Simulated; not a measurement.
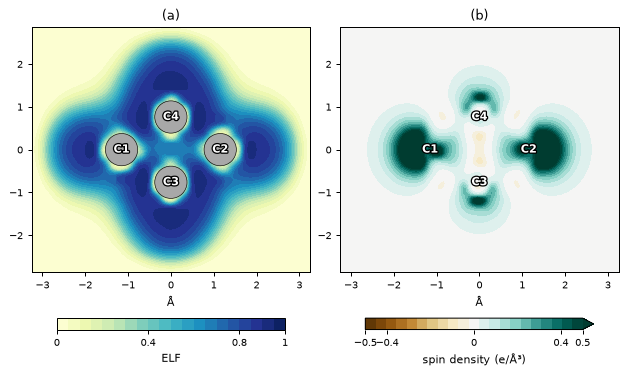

*C4 (charge +1, quartet). (a) ELF; (b) spin density on the molecular plane. Grey discs cover the atomic cores in the ELF map.*

Geometry: r2SCAN-D4/def2-TZVP.

These are results of UKS PBE0-D4/def2-TZVP, not measurements.

Question: What does the map show?

Answer:
- The section cuts through C sites.
- C–C (1.38 Å): the ELF peaks at about 0.85 between the atoms (localised, covalent bonding).
- C–C (1.52 Å): the ELF peaks at about 0.70 between the atoms.
- The ELF also peaks beside C2 and C1, away from the bonds: non-bonding electrons, paired or unpaired.
- The unpaired spin (3 electrons) lies mostly on C1 (about 1.2), C2 (about 1.2), C3 (about 0.3) and C4 (about 0.3), in electrons by Hirshfeld's partition.

Run time: the PBE0-D4/def2-TZVP single point behind this (4 atoms in its input) took 1.3 s on 4 threads of Arm Neoverse V1. The host was shared, so the time is rough. The program was a development build.
